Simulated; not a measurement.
# Breaking a chain at one bond: linear Pt chain

Runs of a linear Pt chain, by revPBE; each point is a run of its own. Spin–orbit coupling is left out. Both spins are treated alike. The vertical scale is logarithmic.

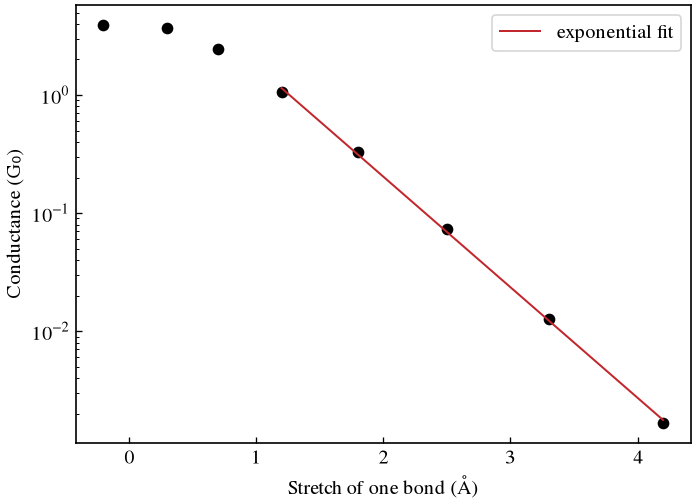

With the bond near its usual length the chain conducts 3.93 G₀; stretched by 4.2 Å it has 0.0017 G₀ left. Beyond 0.9 Å of stretch the conductance falls by a factor e for every 0.46 Å, which is a decay of β = 2.16 per Å.

Values given without a source come from calculations.

Measured cost of this study's runs, whether or not they are used above (SCF, transmission and DOS, revPBE, Pt, 12 atoms, cutoff 420 eV), all on 4 threads of AMD EPYC 7571, shared host:

| k-mesh | runs | wall time |
| --- | --- | --- |
| 1×1×5 | 4 | 2 to 2.2 min each |
| 1×1×4 | 4 | 2.2 to 2.6 min each |
